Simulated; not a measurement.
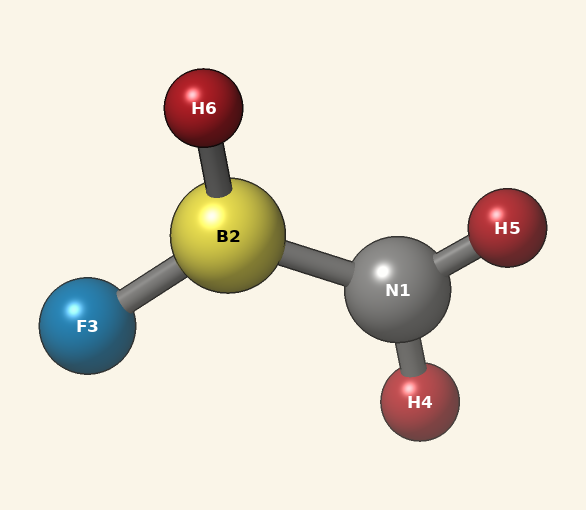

The picture comes from a calculation with the program.

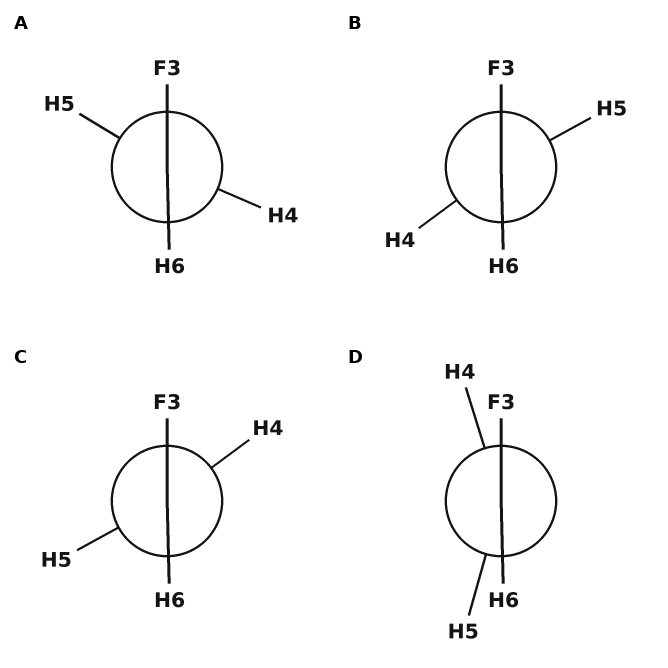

Distant atoms are faded towards the background colour. Bonds that would overlap in a projection are set slightly apart. Geometry: relaxed with PBE0-D4/def2-TZVP with one coordinate held away from its value at the minimum.

**Which Newman projection shows the view along B2–N1, with B2 in front?**

D. The torsion angle F3–B2–N1–H4 is −7°, synperiplanar (eclipsed).

Cost: the run behind this (6 atoms in its input) took 16 s of wall time on 2 threads (processor not recorded). The program was a development build.
